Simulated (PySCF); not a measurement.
# Run report: C$_{5}$H$_{8}$B, EPR calculation

- system: C$_{5}$H$_{8}$B, multiplicity 2, SMILES B1CC=[C]CC1
- method: UKS B3LYP, pcH-1 on B C H, non-relativistic, mean-field spin-orbit, GIAO (PySCF 2.14.0)

It belongs to a series of runs on one base structure; here: H removed from sp2 C.

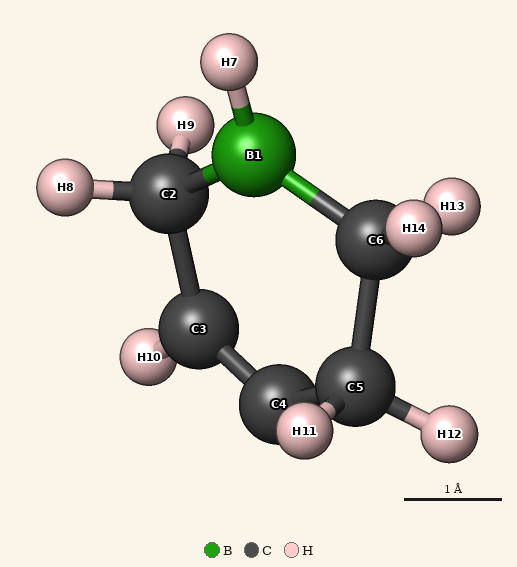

The structure (ball-and-stick view, seen at a tilt; atoms are numbered from 1 in the order of the input).

## Input
```
{"job": {"kind": "epr", "basis": "pcH-1"}, "charge": 0, "multiplicity": 2}
B      0.055499     1.288294     0.010506
C      1.417622     0.548606    -0.256985
C      1.281578    -0.976862    -0.289624
C      0.118947    -1.546032    -0.216106
C     -1.226712    -0.993787    -0.090594
C     -1.163079     0.435336     0.522323
H     -0.021736     2.450636    -0.121252
H      1.896212     0.877732    -1.185596
H      2.132110     0.799169     0.535499
H      2.203993    -1.532189    -0.386040
H     -1.687943    -0.947932    -1.082958
H     -1.857250    -1.632432     0.534654
H     -1.010407     0.319744     1.601569
H     -2.139512     0.909245     0.402438
```

The first line tells a small driver script what to run in PySCF; the rest is the geometry in Å.

Run as:
```bash
OMP_NUM_THREADS=1 python <driver script> task.json out
```

## The program's output
```
UKS, coarse grid
  cycle   1  E = -220.05910117  |g| = 3.20e-01
  cycle   2  E = -220.04566200  |g| = 3.68e-01
  cycle   3  E = -220.11572954  |g| = 4.92e-02
  cycle   4  E = -220.11639564  |g| = 3.51e-02
  cycle   5  E = -220.11703223  |g| = 1.04e-02
  cycle   6  E = -220.11710842  |g| = 3.09e-03
  cycle   7  E = -220.11712155  |g| = 1.90e-03
  cycle   8  E = -220.11712904  |g| = 6.23e-04
UKS, final grid
  cycle   1  E = -220.11710109  |g| = 4.41e-04
  cycle   2  E = -220.11710145  |g| = 4.44e-04
  cycle   3  E = -220.11710160  |g| = 2.12e-04
  cycle   4  E = -220.11710172  |g| = 1.93e-04
  cycle   5  E = -220.11710176  |g| = 2.50e-05
  cycle   6  E = -220.11710176  |g| = 5.74e-06
E = -220.11710176 Eh   <S^2> = 0.7583 (exact 0.7500)
g shifts (ppm)      1          2          3
  rmc          -159       -159       -159
  gc             38          7        -12
  oz_so        -620        -31        994
  total        -742       -184        822
hyperfine (MHz)  atom isotope    a_iso     a_fc   dipolar eigenvalues
    0   11B      -4.36      -4.36     -0.77     -0.52      1.29
    1   13C      59.25      59.25     -8.23     -7.21     15.44
    2   13C       4.03       4.03    -19.40      1.33     18.07
    3   13C     327.56     327.56    -78.68    -58.58    137.26
    4   13C      25.49      25.49     -6.42     -5.21     11.62
    5   13C      35.58      35.58     -6.08     -5.69     11.78
    6    1H       8.35       8.35     -1.42     -0.92      2.35
    7    1H      -4.59      -4.59     -4.13     -1.27      5.40
    8    1H      -8.18      -8.18     -4.20     -1.65      5.85
    9    1H      86.31      86.31     -6.45     -5.37     11.82
   10    1H       6.94       6.94     -6.73     -4.31     11.04
   11    1H      47.63      47.63     -7.25     -5.87     13.12
   12    1H      -2.95      -2.95     -4.23     -1.92      6.14
   13    1H      17.22      17.22     -3.88     -0.89      4.77
```

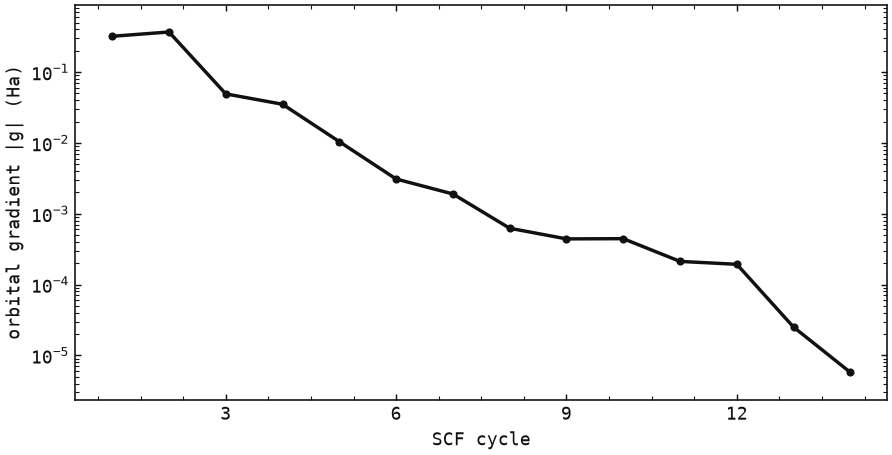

Convergence of the self-consistent field: orbital gradient |g| against the SCF cycle. All cycles printed in the log are drawn one after another.

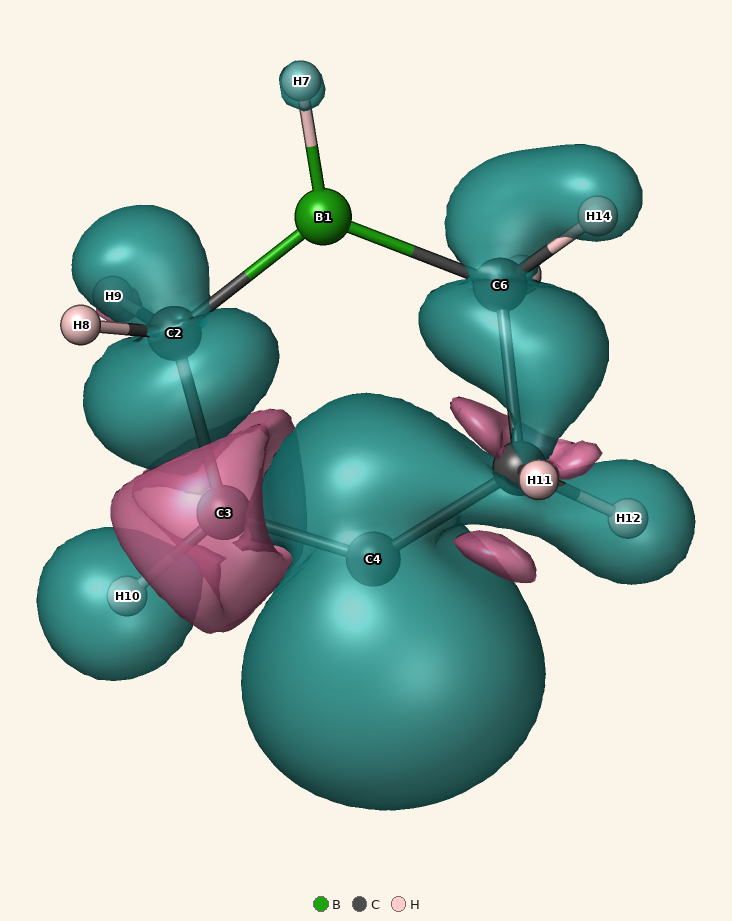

Isosurfaces of the spin density (α minus β) at +0.006 (teal) and −0.006 e/Å³ (pink), seen face on. The unpaired spin (1 electron) lies mostly on C4 (about 0.7), in electrons by Hirshfeld's partition.

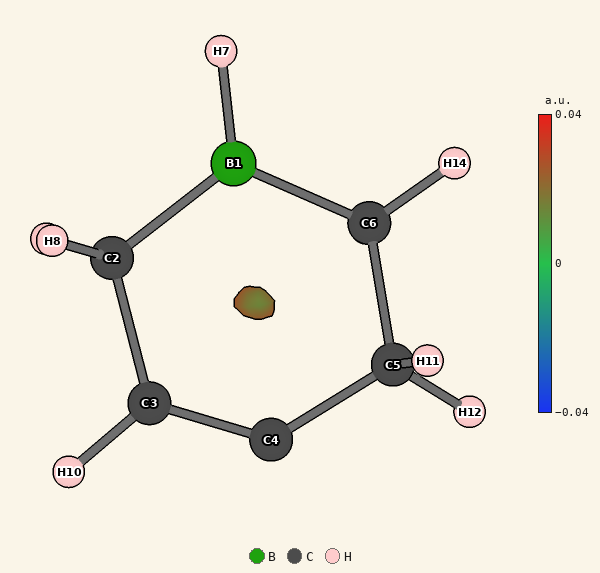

Non-covalent interaction (NCI) plot: the surface where the reduced density gradient is 0.5, for densities under 0.05 a.u., coloured by sign(λ₂)ρ; seen face on.

## Summary

```json
{"quantity": "outcome", "value": "converged"}
{"quantity": "total energy", "value": "−220.117102 hartree"}
{"quantity": "⟨S²⟩", "value": "0.758"}
{"quantity": "isotropic g", "value": "2.0023"}
{"quantity": "hardware", "value": "1 CPU thread, shared host"}
{"quantity": "wall time", "value": "42 s"}
{"quantity": "peak memory", "value": "0.84 GiB"}
```

Hardware used: one thread of Arm Neoverse V1. The machine was shared with other jobs.
